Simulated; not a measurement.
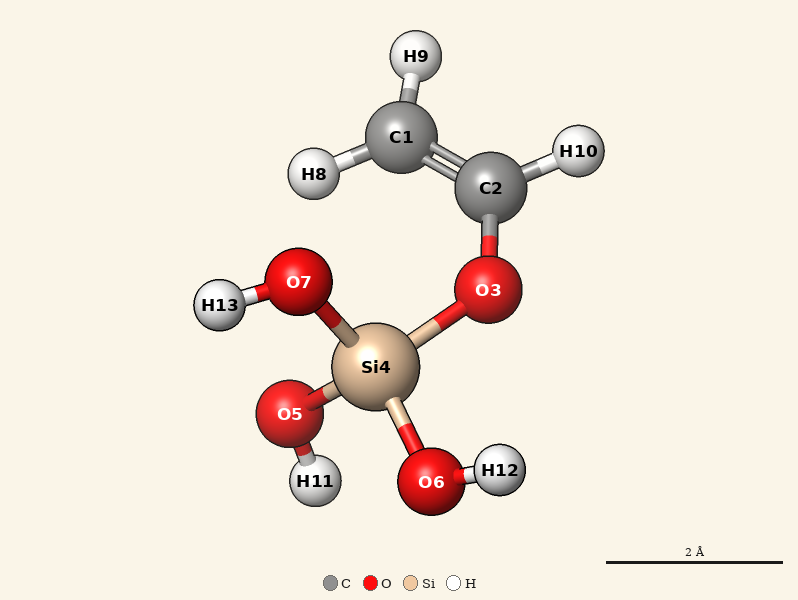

Numbered structure. The geometry was computed by an optimisation with PBE0-D4/def2-TZVP. No frequency run is at hand to confirm it as a minimum.

How are the neighbours of atom 6 arranged?

O6 has 2 neighbours (Si4 at 1.63, H12 at 0.96 Å); the arrangement is bent.

What is the geometry at O3?

O3 has 2 neighbours (C2 at 1.36, Si4 at 1.64 Å); the arrangement is bent.

Describe the coordination of atom 1.

C1 has 3 neighbours (C2 at 1.32, H8 at 1.08, H9 at 1.08 Å); the arrangement is trigonal planar.

How are the neighbours of atom 4 arranged?

Si4 has 4 neighbours (O3 at 1.64, O5 at 1.63, O6 at 1.63, O7 at 1.62 Å); the arrangement is tetrahedral.

What is the dihedral angle C2–O3–Si4–O7?

60° in size, that is gauche.

Cost: the PBE0-D4/def2-TZVP relaxation behind this (13 atoms in its input) took 31 s of wall time on one NVIDIA H100 GPU, with 2 threads of AMD EPYC 7R13. The host and GPU were shared, so the time is rough. The program was a development build.
